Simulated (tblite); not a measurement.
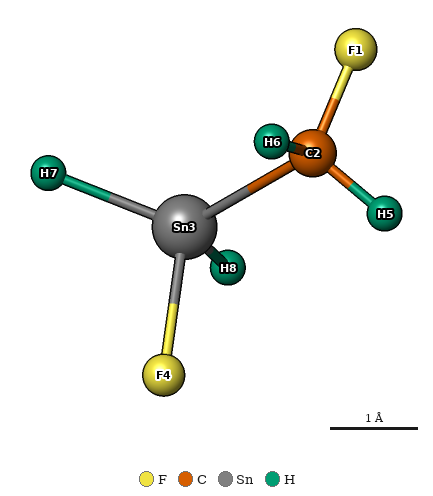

The structure as given in the input (ball-and-stick view, seen at a tilt; atoms are numbered from 1 in the order of the input). Sticks mark near contacts.

**Geometry relaxation, with input and output: CH$_{4}$F$_{2}$Sn (part 1 of 2)**

The run: geometry relaxation of CH$_{4}$F$_{2}$Sn, SMILES F[CH2][SnH2][F]. Method and program: GFN2-xTB, R-SCC (tblite 0.8.0).

The geometry comes from this level: GFN2-xTB.

## Input file (job.py)
```python
import json
import numpy as np
from tblite.interface import Calculator
from tblite.interface import symbols_to_numbers
from scipy.optimize import minimize

symbols = list(map(str, np.loadtxt("geom.xyz", skiprows=2, usecols=0, dtype=str, ndmin=1)))
numbers = np.array(symbols_to_numbers(symbols))
positions = np.loadtxt("geom.xyz", skiprows=2, usecols=(1, 2, 3), ndmin=2) / 0.52917721

tb = Calculator("GFN2-xTB", numbers, positions, charge=0, uhf=0)
tb.set("verbosity", 0)
tb.set("accuracy", 0.01)
last, frames, energies, grads = [None], [], [], []

def fun(x):
    tb.update(x.reshape(-1, 3))
    last[0] = tb.singlepoint(last[0])
    return float(last[0].get('energy')), last[0].get('gradient').ravel()

def show(x):
    e, g = fun(x)
    frames.append(x.reshape(-1, 3).tolist())
    energies.append(e)
    grads.append(g.reshape(-1, 3).tolist())
    print(f"{len(energies) - 1:4d} {e:16.9f} {np.abs(g).max():12.3e} {np.linalg.norm(g):12.3e}")

print("step      energy/Eh       max grad     grad norm")
show(positions.ravel())
opt = minimize(fun, positions.ravel(), jac=True, method="BFGS", callback=show, options={"gtol": 3e-05, "maxiter": 500})
print("converged:", opt.success, "-", opt.message)
fun(opt.x)
sp = last[0]
final = opt.x.reshape(-1, 3)
print("final geometry (angstrom)")
for s, p in zip(symbols, final * 0.529177210903):
    print(f"{s:<2} {p[0]:12.6f} {p[1]:12.6f} {p[2]:12.6f}")
print(f"total energy: {sp.get('energy') * 27.211386:.8f} eV")
eps = np.atleast_2d(sp.get("orbital-energies")) * 27.211386
occ = np.atleast_2d(sp.get("orbital-occupations"))
filled = occ.sum(axis=0) if eps.shape[0] == 1 else occ[0]
homo = np.nonzero(filled > 0.5)[0].max()
print(f"HOMO {eps[0, homo]:.4f} eV")
if homo + 1 < eps.shape[1]:
    print(f"LUMO {eps[0, homo + 1]:.4f} eV, gap {eps[0, homo + 1] - eps[0, homo]:.4f} eV")
mu = sp.get("dipole") * 2.541746
print(f"Dipole moment: {np.linalg.norm(mu):.4f} D, components " + " ".join(f"{c:.4f}" for c in mu))
q = sp.get("charges")
print("Charges:", " ".join(f"{s}{i + 1}={c:+.4f}" for i, (s, c) in enumerate(zip(symbols, q))))
out = {k: np.asarray(sp.get(k)).tolist() for k in ("energy", "gradient", "charges", "dipole", "orbital-energies", "orbital-occupations")}
out.update(symbols=symbols, positions=(positions * 0.529177210903).tolist(), final=final.tolist(), frames=frames, step_energies=energies, grads=grads, success=bool(opt.success))
json.dump(out, open("results.json", "w"))
```

## File geom.xyz
```
8

F     -0.448600     2.008850     0.771900
C     -0.319650     1.121650    -0.250900
Sn     0.299930    -0.902710     0.385330
F      0.161320    -1.773620    -1.359260
H     -1.288060     1.040680    -0.747340
H      0.427910     1.514140    -0.942870
H      1.922760    -1.181760     0.801740
H     -0.755600    -1.827230     1.341400
```

Machine: 1 thread of Intel Xeon @ 2.50GHz (Skylake/Cascade Lake), 189 GiB of memory available, shared host.

Launch command:
```bash
python job.py
```

## Log
```
step      energy/Eh       max grad     grad norm
   0    -15.727488716    6.015e-04    9.690e-04
   1    -15.727489421    3.495e-04    5.244e-04
   2    -15.727489794    1.858e-04    3.010e-04
   3    -15.727489900    1.931e-04    2.716e-04
   4    -15.727490046    1.070e-04    2.111e-04
   5    -15.727490116    8.638e-05    1.857e-04
   6    -15.727490172    7.789e-05    1.772e-04
   7    -15.727490232    7.931e-05    1.787e-04
   8    -15.727490289    9.736e-05    1.812e-04
   9    -15.727490348    9.890e-05    1.855e-04
  10    -15.727490413    1.221e-04    1.986e-04
  11    -15.727490491    1.367e-04    2.199e-04
  12    -15.727490583    1.338e-04    2.296e-04
  13    -15.727490670    1.328e-04    2.068e-04
  14    -15.727490735    7.669e-05    1.778e-04
  15    -15.727490790    7.511e-05    1.857e-04
  16    -15.727490867    1.058e-04    2.394e-04
  17    -15.727490993    1.808e-04    3.143e-04
  18    -15.727491189    2.522e-04    3.713e-04
  19    -15.727491435    2.485e-04    3.566e-04
  20    -15.727491596    1.518e-04    2.842e-04
  21    -15.727491734    1.068e-04    2.592e-04
  22    -15.727491860    1.166e-04    2.942e-04
  23    -15.727492027    1.700e-04    3.277e-04
  24    -15.727492201    1.629e-04    3.088e-04
  25    -15.727492357    1.152e-04    2.813e-04
  26    -15.727492513    1.478e-04    3.181e-04
  27    -15.727492749    2.046e-04    4.241e-04
  28    -15.727493131    2.610e-04    5.410e-04
  29    -15.727493722    2.616e-04    6.023e-04
  30    -15.727494364    3.178e-04    5.356e-04
  31    -15.727494751    2.747e-04    4.132e-04
  32    -15.727495044    1.408e-04    3.076e-04
  33    -15.727495187    1.181e-04    2.627e-04
  34    -15.727495301    9.692e-05    2.402e-04
  35    -15.727495426    1.398e-04    2.561e-04
  36    -15.727495584    1.765e-04    3.158e-04
  37    -15.727495814    1.974e-04    3.857e-04
  38    -15.727496128    2.128e-04    4.108e-04
  39    -15.727496451    1.354e-04    3.756e-04
  40    -15.727496731    1.513e-04    3.504e-04
  41    -15.727497007    1.841e-04    3.752e-04
  42    -15.727497305    2.117e-04    4.298e-04
  43    -15.727497695    2.429e-04    4.716e-04
  44    -15.727498238    1.827e-04    4.593e-04
  45    -15.727498722    1.717e-04    3.846e-04
  46    -15.727499047    1.477e-04    3.306e-04
  47    -15.727499293    1.360e-04    3.085e-04
  48    -15.727499496    1.392e-04    2.789e-04
  49    -15.727499681    9.778e-05    2.107e-04
  50    -15.727499816    8.341e-05    1.569e-04
  51    -15.727499884    2.248e-05    6.704e-05
converged: True - Optimization terminated successfully.
final geometry (angstrom)
F     -0.377793     2.026433     0.762523
C     -0.326791     1.120475    -0.250292
Sn     0.295268    -0.903758     0.385662
F      0.209267    -1.762793    -1.367651
H     -1.324215     1.052747    -0.690482
H      0.389353     1.484627    -0.990374
H      1.908739    -1.168936     0.844385
H     -0.773819    -1.848795     1.306230
total energy: -427.96707015 eV
HOMO -11.9216 eV
LUMO -7.1375 eV, gap 4.7842 eV
Dipole moment: 1.9573 D, components -0.0314 1.1786 1.5624
Charges: F1=-0.2265 C2=+0.0632 Sn3=+0.2697 F4=-0.3286 H5=+0.0738 H6=+0.0739 H7=+0.0372 H8=+0.0372
```

## Trajectory as extended XYZ (Å, eV, eV/Å), 52 frames, from step=0 to step=51
```
8
Properties=species:S:1:pos:R:3:forces:R:3 step=0 energy=-427.96677
F    -0.4486    2.0088    0.7719    0.0084  -0.0060   0.0004
C    -0.3196    1.1217   -0.2509    0.0033   0.0057   0.0239
Sn    0.2999   -0.9027    0.3853    0.0017  -0.0039  -0.0013
F     0.1613   -1.7736   -1.3593    0.0011   0.0030   0.0037
H    -1.2881    1.0407   -0.7473   -0.0309  -0.0046  -0.0162
H     0.4279    1.5141   -0.9429    0.0169   0.0060  -0.0121
H     1.9228   -1.1818    0.8017   -0.0013   0.0007   0.0019
H    -0.7556   -1.8272    1.3414    0.0008  -0.0008  -0.0003
8
Properties=species:S:1:pos:R:3:forces:R:3 step=1 energy=-427.96679
F    -0.4485    2.0088    0.7719    0.0074  -0.0017   0.0050
C    -0.3196    1.1217   -0.2506   -0.0019   0.0029   0.0059
Sn    0.2999   -0.9028    0.3853    0.0013  -0.0029  -0.0007
F     0.1613   -1.7736   -1.3592    0.0011   0.0027   0.0031
H    -1.2884    1.0406   -0.7475   -0.0180  -0.0032  -0.0090
H     0.4281    1.5142   -0.9430    0.0103   0.0028  -0.0058
H     1.9227   -1.1818    0.8018   -0.0010   0.0005   0.0019
H    -0.7556   -1.8272    1.3414    0.0008  -0.0010  -0.0003
8
Properties=species:S:1:pos:R:3:forces:R:3 step=2 energy=-427.96680
F    -0.4484    2.0087    0.7720    0.0061  -0.0001   0.0059
C    -0.3196    1.1218   -0.2505   -0.0057   0.0016  -0.0095
Sn    0.3000   -0.9028    0.3853    0.0004  -0.0009   0.0001
F     0.1613   -1.7735   -1.3592    0.0010   0.0020   0.0019
H    -1.2888    1.0406   -0.7477   -0.0041  -0.0008  -0.0011
H     0.4283    1.5143   -0.9431    0.0020  -0.0009   0.0011
H     1.9227   -1.1817    0.8018   -0.0006   0.0003   0.0020
H    -0.7556   -1.8273    1.3414    0.0008  -0.0012  -0.0003
8
Properties=species:S:1:pos:R:3:forces:R:3 step=3 energy=-427.96680
F    -0.4482    2.0087    0.7721    0.0054  -0.0013   0.0036
C    -0.3197    1.1218   -0.2505   -0.0052   0.0017  -0.0099
Sn    0.3000   -0.9029    0.3853   -0.0002   0.0004   0.0003
F     0.1614   -1.7735   -1.3591    0.0010   0.0015   0.0012
H    -1.2890    1.0405   -0.7478   -0.0010   0.0004   0.0007
H     0.4284    1.5143   -0.9432   -0.0005  -0.0016   0.0024
H     1.9227   -1.1817    0.8018   -0.0004   0.0002   0.0020
H    -0.7556   -1.8273    1.3414    0.0008  -0.0013  -0.0003
8
Properties=species:S:1:pos:R:3:forces:R:3 step=4 energy=-427.96681
F    -0.4480    2.0087    0.7723    0.0040  -0.0038  -0.0011
C    -0.3199    1.1219   -0.2507   -0.0026   0.0012  -0.0055
Sn    0.3000   -0.9029    0.3853   -0.0012   0.0027   0.0004
F     0.1614   -1.7734   -1.3590    0.0010   0.0007  -0.0001
H    -1.2892    1.0405   -0.7479    0.0012   0.0024   0.0020
H     0.4285    1.5143   -0.9432   -0.0031  -0.0018   0.0024
H     1.9227   -1.1817    0.8019   -0.0001   0.0002   0.0020
H    -0.7555   -1.8273    1.3414    0.0007  -0.0015  -0.0001
8
Properties=species:S:1:pos:R:3:forces:R:3 step=5 energy=-427.96681
F    -0.4478    2.0086    0.7723    0.0029  -0.0044  -0.0032
C    -0.3200    1.1220   -0.2509   -0.0003  -0.0002  -0.0008
Sn    0.3000   -0.9029    0.3853   -0.0016   0.0035   0.0003
F     0.1615   -1.7733   -1.3590    0.0010   0.0001  -0.0007
H    -1.2894    1.0405   -0.7479    0.0007   0.0035   0.0017
H     0.4286    1.5142   -0.9432   -0.0033  -0.0013   0.0008
H     1.9227   -1.1817    0.8020   -0.0001   0.0003   0.0020
H    -0.7555   -1.8274    1.3414    0.0006  -0.0015  -0.0001
8
Properties=species:S:1:pos:R:3:forces:R:3 step=6 energy=-427.96681
F    -0.4476    2.0084    0.7724    0.0018  -0.0035  -0.0031
C    -0.3201    1.1220   -0.2511    0.0013  -0.0020   0.0025
Sn    0.3000   -0.9028    0.3853   -0.0015   0.0031   0.0002
F     0.1615   -1.7733   -1.3590    0.0010  -0.0001  -0.0010
H    -1.2895    1.0406   -0.7479   -0.0005   0.0040   0.0010
H     0.4286    1.5142   -0.9431   -0.0024  -0.0005  -0.0014
H     1.9227   -1.1817    0.8021   -0.0003   0.0004   0.0019
H    -0.7555   -1.8274    1.3414    0.0006  -0.0014  -0.0001
8
Properties=species:S:1:pos:R:3:forces:R:3 step=7 energy=-427.96681
F    -0.4473    2.0083    0.7724    0.0007  -0.0012  -0.0013
C    -0.3202    1.1220   -0.2512    0.0023  -0.0037   0.0041
Sn    0.2999   -0.9027    0.3853   -0.0010   0.0014   0.0000
F     0.1616   -1.7733   -1.3590    0.0010  -0.0001  -0.0010
H    -1.2896    1.0407   -0.7479   -0.0016   0.0040   0.0002
H     0.4285    1.5142   -0.9431   -0.0012   0.0001  -0.0037
H     1.9226   -1.1817    0.8022   -0.0008   0.0008   0.0018
H    -0.7554   -1.8275    1.3413    0.0006  -0.0012  -0.0001
8
Properties=species:S:1:pos:R:3:forces:R:3 step=8 energy=-427.96681
F    -0.4471    2.0081    0.7723   -0.0001   0.0012   0.0011
C    -0.3203    1.1220   -0.2513    0.0022  -0.0040   0.0034
Sn    0.2999   -0.9025    0.3853   -0.0001  -0.0012  -0.0002
F     0.1616   -1.7732   -1.3590    0.0010   0.0001  -0.0007
H    -1.2897    1.0409   -0.7479   -0.0018   0.0035   0.0000
H     0.4284    1.5141   -0.9432   -0.0004   0.0001  -0.0050
H     1.9226   -1.1817    0.8024   -0.0015   0.0012   0.0016
H    -0.7554   -1.8276    1.3413    0.0006  -0.0008  -0.0003
8
Properties=species:S:1:pos:R:3:forces:R:3 step=9 energy=-427.96681
F    -0.4469    2.0079    0.7723   -0.0004   0.0030   0.0031
C    -0.3203    1.1219   -0.2513    0.0013  -0.0025   0.0013
Sn    0.2998   -0.9024    0.3854    0.0007  -0.0041  -0.0003
F     0.1617   -1.7732   -1.3590    0.0011   0.0003  -0.0003
H    -1.2899    1.0411   -0.7479   -0.0010   0.0027   0.0004
H     0.4283    1.5140   -0.9433   -0.0003  -0.0005  -0.0051
H     1.9225   -1.1816    0.8025   -0.0020   0.0016   0.0014
H    -0.7553   -1.8277    1.3413    0.0006  -0.0004  -0.0004
8
Properties=species:S:1:pos:R:3:forces:R:3 step=10 energy=-427.96682
F    -0.4466    2.0078    0.7723   -0.0002   0.0036   0.0037
C    -0.3203    1.1217   -0.2514    0.0001   0.0004  -0.0011
Sn    0.2997   -0.9024    0.3854    0.0013  -0.0063  -0.0005
F     0.1618   -1.7731   -1.3590    0.0011   0.0004  -0.0001
H    -1.2900    1.0414   -0.7478    0.0004   0.0015   0.0012
H     0.4282    1.5140   -0.9435   -0.0008  -0.0014  -0.0040
H     1.9225   -1.1815    0.8027   -0.0023   0.0019   0.0012
H    -0.7552   -1.8279    1.3413    0.0004  -0.0001  -0.0005
8
Properties=species:S:1:pos:R:3:forces:R:3 step=11 energy=-427.96682
F    -0.4463    2.0076    0.7724    0.0004   0.0030   0.0028
C    -0.3204    1.1216   -0.2514   -0.0012   0.0041  -0.0027
Sn    0.2997   -0.9024    0.3854    0.0014  -0.0070  -0.0008
F     0.1620   -1.7731   -1.3591    0.0011   0.0003  -0.0001
H    -1.2902    1.0418   -0.7478    0.0019   0.0000   0.0023
H     0.4280    1.5139   -0.9438   -0.0016  -0.0025  -0.0021
H     1.9223   -1.1814    0.8030   -0.0022   0.0021   0.0011
H    -0.7551   -1.8280    1.3413    0.0001   0.0000  -0.0005
8
Properties=species:S:1:pos:R:3:forces:R:3 step=12 energy=-427.96682
F    -0.4459    2.0075    0.7725    0.0014   0.0018   0.0006
C    -0.3204    1.1215   -0.2515   -0.0019   0.0069  -0.0026
Sn    0.2996   -0.9025    0.3853    0.0006  -0.0056  -0.0013
F     0.1622   -1.7730   -1.3591    0.0012  -0.0003  -0.0006
H    -1.2904    1.0423   -0.7477    0.0027  -0.0015   0.0031
H     0.4278    1.5137   -0.9442   -0.0021  -0.0031   0.0001
H     1.9221   -1.1812    0.8033   -0.0014   0.0021   0.0010
H    -0.7550   -1.8282    1.3412   -0.0005  -0.0003  -0.0003
8
Properties=species:S:1:pos:R:3:forces:R:3 step=13 energy=-427.96682
F    -0.4455    2.0074    0.7726    0.0022   0.0009  -0.0016
C    -0.3204    1.1214   -0.2516   -0.0016   0.0068  -0.0008
Sn    0.2995   -0.9027    0.3853   -0.0006  -0.0021  -0.0017
F     0.1625   -1.7729   -1.3591    0.0013  -0.0012  -0.0015
H    -1.2906    1.0427   -0.7475    0.0020  -0.0027   0.0033
H     0.4276    1.5135   -0.9445   -0.0018  -0.0028   0.0015
H     1.9219   -1.1810    0.8037   -0.0003   0.0019   0.0009
H    -0.7549   -1.8284    1.3412   -0.0012  -0.0008  -0.0001
8
Properties=species:S:1:pos:R:3:forces:R:3 step=14 energy=-427.96682
F    -0.4452    2.0073    0.7727    0.0026   0.0011  -0.0024
C    -0.3205    1.1215   -0.2516   -0.0006   0.0039   0.0014
Sn    0.2995   -0.9029    0.3853   -0.0018   0.0015  -0.0019
F     0.1626   -1.7729   -1.3592    0.0013  -0.0020  -0.0024
H    -1.2907    1.0430   -0.7474    0.0003  -0.0031   0.0028
H     0.4274    1.5133   -0.9448   -0.0007  -0.0017   0.0015
H     1.9217   -1.1808    0.8040    0.0006   0.0015   0.0009
H    -0.7549   -1.8286    1.3411   -0.0017  -0.0012   0.0001
8
Properties=species:S:1:pos:R:3:forces:R:3 step=15 energy=-427.96683
F    -0.4449    2.0073    0.7727    0.0026   0.0023  -0.0020
C    -0.3206    1.1216   -0.2517    0.0004   0.0001   0.0028
Sn    0.2994   -0.9030    0.3852   -0.0024   0.0039  -0.0018
F     0.1628   -1.7729   -1.3593    0.0013  -0.0025  -0.0029
H    -1.2908    1.0432   -0.7472   -0.0016  -0.0031   0.0022
H     0.4273    1.5132   -0.9450    0.0006  -0.0004   0.0008
H     1.9216   -1.1807    0.8042    0.0010   0.0013   0.0009
H    -0.7548   -1.8287    1.3411   -0.0020  -0.0015   0.0001
8
Properties=species:S:1:pos:R:3:forces:R:3 step=16 energy=-427.96683
F    -0.4445    2.0074    0.7728    0.0023   0.0041  -0.0009
C    -0.3206    1.1217   -0.2517    0.0014  -0.0046   0.0036
Sn    0.2993   -0.9031    0.3851   -0.0025   0.0054  -0.0013
F     0.1630   -1.7729   -1.3594    0.0013  -0.0027  -0.0032
H    -1.2910    1.0433   -0.7470   -0.0035  -0.0027   0.0015
H     0.4271    1.5130   -0.9452    0.0020   0.0010  -0.0002
H     1.9215   -1.1805    0.8044    0.0011   0.0010   0.0007
H    -0.7548   -1.8289    1.3411   -0.0021  -0.0016  -0.0002
8
Properties=species:S:1:pos:R:3:forces:R:3 step=17 energy=-427.96683
F    -0.4438    2.0074    0.7728    0.0019   0.0060   0.0004
C    -0.3207    1.1219   -0.2517    0.0022  -0.0093   0.0034
Sn    0.2991   -0.9032    0.3849   -0.0021   0.0059  -0.0002
F     0.1634   -1.7730   -1.3597    0.0012  -0.0026  -0.0030
H    -1.2912    1.0436   -0.7465   -0.0054  -0.0021   0.0011
H     0.4268    1.5126   -0.9456    0.0033   0.0026  -0.0011
H     1.9213   -1.1801    0.8050    0.0009   0.0008   0.0002
H    -0.7549   -1.8293    1.3410   -0.0020  -0.0014  -0.0008
8
Properties=species:S:1:pos:R:3:forces:R:3 step=18 energy=-427.96684
F    -0.4426    2.0076    0.7728    0.0015   0.0074   0.0011
C    -0.3209    1.1220   -0.2517    0.0025  -0.0130   0.0022
Sn    0.2988   -0.9032    0.3845   -0.0009   0.0047   0.0016
F     0.1641   -1.7732   -1.3602    0.0012  -0.0020  -0.0020
H    -1.2917    1.0440   -0.7458   -0.0067  -0.0012   0.0012
H     0.4264    1.5120   -0.9463    0.0042   0.0040  -0.0015
H     1.9209   -1.1794    0.8058    0.0000   0.0007  -0.0006
H    -0.7549   -1.8299    1.3409   -0.0018  -0.0007  -0.0021
8
Properties=species:S:1:pos:R:3:forces:R:3 step=19 energy=-427.96684
F    -0.4407    2.0080    0.7728    0.0012   0.0068   0.0001
C    -0.3211    1.1221   -0.2516    0.0020  -0.0128  -0.0004
Sn    0.2982   -0.9033    0.3841    0.0012   0.0009   0.0040
F     0.1652   -1.7734   -1.3610    0.0011  -0.0005   0.0003
H    -1.2925    1.0447   -0.7447   -0.0063  -0.0001   0.0023
H     0.4257    1.5112   -0.9473    0.0036   0.0044  -0.0005
H     1.9203   -1.1784    0.8071   -0.0013   0.0008  -0.0018
H    -0.7550   -1.8308    1.3406   -0.0014   0.0005  -0.0040
8
Properties=species:S:1:pos:R:3:forces:R:3 step=20 energy=-427.96685
F    -0.4395    2.0083    0.7728    0.0013   0.0039  -0.0022
C    -0.3211    1.1220   -0.2516    0.0008  -0.0078  -0.0019
Sn    0.2978   -0.9034    0.3838    0.0026  -0.0024   0.0048
F     0.1659   -1.7736   -1.3615    0.0011   0.0008   0.0024
H    -1.2931    1.0451   -0.7439   -0.0042   0.0002   0.0035
H     0.4253    1.5107   -0.9480    0.0017   0.0032   0.0010
H     1.9199   -1.1777    0.8079   -0.0019   0.0008  -0.0024
H    -0.7551   -1.8315    1.3404   -0.0013   0.0013  -0.0051
8
Properties=species:S:1:pos:R:3:forces:R:3 step=21 energy=-427.96685
F    -0.4386    2.0086    0.7728    0.0015   0.0001  -0.0048
C    -0.3212    1.1219   -0.2516   -0.0004  -0.0008  -0.0024
Sn    0.2976   -0.9034    0.3837    0.0030  -0.0046   0.0043
F     0.1664   -1.7737   -1.3619    0.0012   0.0019   0.0042
H    -1.2936    1.0454   -0.7433   -0.0013   0.0000   0.0044
H     0.4250    1.5104   -0.9484   -0.0008   0.0010   0.0024
H     1.9196   -1.1772    0.8085   -0.0018   0.0008  -0.0027
H    -0.7552   -1.8318    1.3402   -0.0014   0.0016  -0.0055
8
Properties=species:S:1:pos:R:3:forces:R:3 step=22 energy=-427.96686
F    -0.4380    2.0088    0.7726    0.0015  -0.0028  -0.0060
C    -0.3212    1.1217   -0.2516   -0.0012   0.0048  -0.0018
Sn    0.2975   -0.9035    0.3837    0.0026  -0.0049   0.0028
F     0.1667   -1.7738   -1.3620    0.0013   0.0025   0.0055
H    -1.2940    1.0456   -0.7428    0.0011  -0.0004   0.0046
H     0.4249    1.5103   -0.9487   -0.0027  -0.0012   0.0027
H     1.9194   -1.1769    0.8088   -0.0010   0.0005  -0.0025
H    -0.7553   -1.8321    1.3400   -0.0017   0.0015  -0.0053
8
Properties=species:S:1:pos:R:3:forces:R:3 step=23 energy=-427.96686
F    -0.4371    2.0091    0.7724    0.0013  -0.0048  -0.0054
C    -0.3213    1.1215   -0.2516   -0.0014   0.0087  -0.0002
Sn    0.2974   -0.9037    0.3838    0.0013  -0.0029   0.0006
F     0.1673   -1.7739   -1.3621    0.0014   0.0028   0.0065
H    -1.2945    1.0458   -0.7421    0.0031  -0.0011   0.0038
H     0.4246    1.5100   -0.9490   -0.0041  -0.0035   0.0015
H     1.9191   -1.1764    0.8092    0.0007  -0.0001  -0.0020
H    -0.7555   -1.8324    1.3395   -0.0023   0.0008  -0.0047
```

Time and hardware: the tblite run behind this (8 atoms in its input) took 1.8 s of wall time on one thread of Intel Xeon at 2.5 GHz (Skylake/Cascade Lake). The machine was shared with other jobs, which can slow a run.
